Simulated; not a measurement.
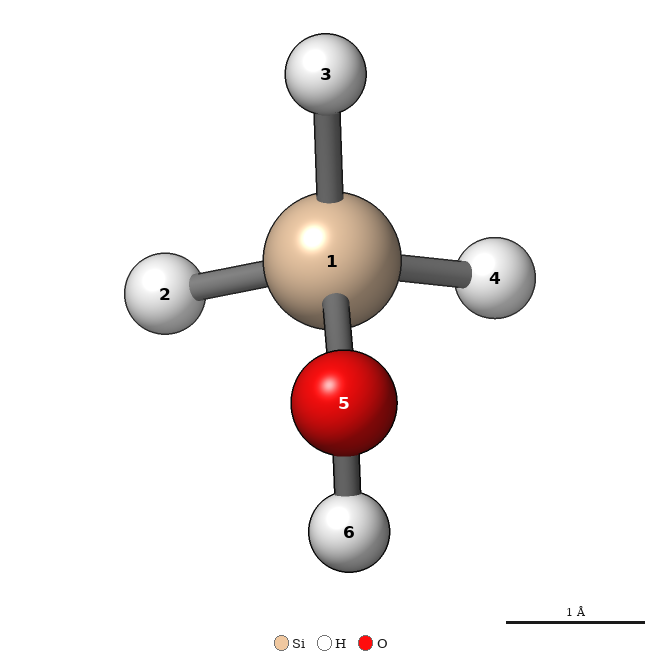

The computed structure is the end point of a PBE0-D4/def2-TZVP optimisation.

List the bonds and their lengths.

```csv
bond,length (Å)
Si1–H2,1.489
Si1–H3,1.480
Si1–H4,1.489
Si1–O5,1.648
O5–H6,0.958
```

The PBE0-D4/def2-TZVP relaxation behind this (6 atoms in its input) needed 7 s on 4 threads of Arm Neoverse V2. The host was shared, so the time is rough. The program was a development build.
